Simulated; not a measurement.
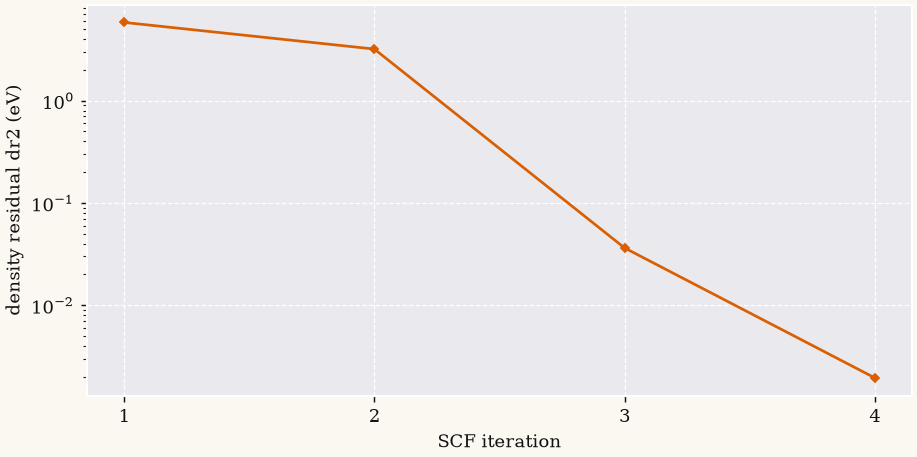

The plot shows the SCF iterations of a calculation: density residual dr2.

TaP2 (3 atoms in the cell), run with an electronic-structure code.

```
crystal:
  lattice:
    - [3.18132961034, -2.886752384097e-11, 0.0]
    - [-1.590664805145, 2.75511226038, 0.0]
    - [0.0, 0.0, 5.4316850534]
  atoms:
    - { symbol: Ta, position: [0.0, 0.0, 0.0] }
    - { symbol: P, position: [0.3333333333333, 0.6666666666667, 0.3224528536] }
    - { symbol: P, position: [0.6666666666667, 0.3333333333333, 0.6775471464] }
  symmetry: { detect: false }
basis:
  ecutwfc: 420
  ecutrho_ratio: 4
kpoints:
  mp_grid: { grid: [12, 12, 8] }
hamiltonian:
  xc: pbe
  hubbard: { sites: [{ species: Ta, l: d, u_eff: 3.0 }], double_counting: fll }
  pseudopotentials: { kind: paw_fr }
scf:
  occupations: { method: gaussian, width: 0.05 }
output:
  forces: true
  stress: true
  write_density: true
  write_potential: true
  elf: true
  volumetric_format: npy
magnetization:
  noncollinear: true
  spin_orbit: true
```

Launched with:
```bash
dft run input.yaml --threads 2 --pin off --max-ram 2662MiB --backend cpu --events-out ev --progress --plain --runs-dir out
```

**Was self-consistency reached?**

It did not finish: the time limit cut it off after 4 iterations. The residual is still falling at the last step (down to 2 × 10⁻³).

**What is the residual at the start and at the end?**

It starts near 6 and ends near 2 × 10⁻³ eV.

Cost: the run behind this (3 atoms in its input) was stopped at its time limit after 63 s of wall time on 2 threads of Arm Neoverse V1, with a peak memory of 2.2 GiB. The host was shared with other jobs. The program was a development build.
